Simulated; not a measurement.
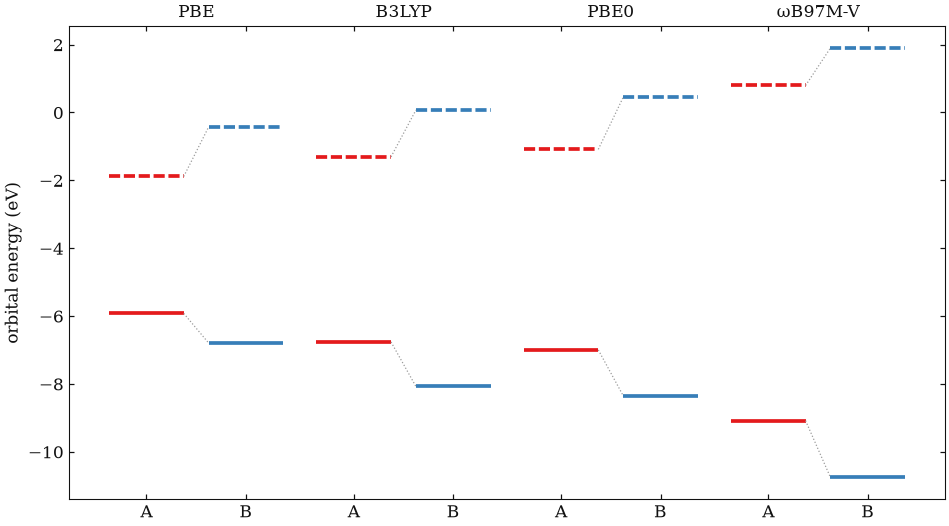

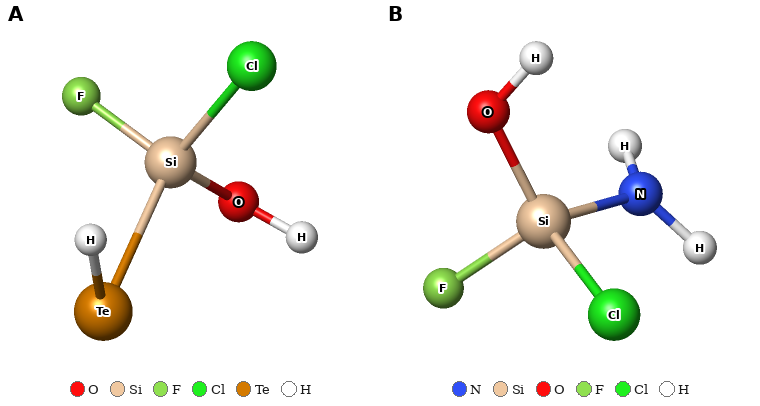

One change: A, SiH₂TeOClF (SMILES O[Si@](F)(Cl)[TeH]), becomes B, SiNH₃OClF (SMILES N[Si@@](O)(F)Cl). TeH on Si is replaced by NH₂. HOMO (solid) and LUMO (dashed) computed in def2-TZVPP at PBE0-D4/def2-TZVP geometries, both minima by their frequencies, gas phase. Empty levels above zero depend strongly on the basis.

Question: What does the change do to HOMO and LUMO?

Answer: PBE: the HOMO falls by 0.87 eV, the LUMO rises by 1.46 eV, and the separation goes from 4.04 to 6.37 eV. B3LYP: the HOMO falls by 1.31 eV, the LUMO rises by 1.38 eV, and the separation goes from 5.46 to 8.15 eV. PBE0: the HOMO falls by 1.35 eV, the LUMO rises by 1.54 eV, and the separation goes from 5.91 to 8.80 eV. ωB97M-V: the HOMO falls by 1.67 eV, the LUMO rises by 1.11 eV, and the separation goes from 9.88 to 12.66 eV.

Question: Do the functionals agree on the effect?

Answer: They agree on the direction for both levels; the HOMO shift lies between −1.67 and −0.87 eV and the LUMO shift between 1.11 and 1.54 eV, while the separations themselves differ by up to 6.3 eV between functionals.

Known limits of this run: core potentials past krypton; spin-orbit coupling is left out, and with Te it can shift these values.
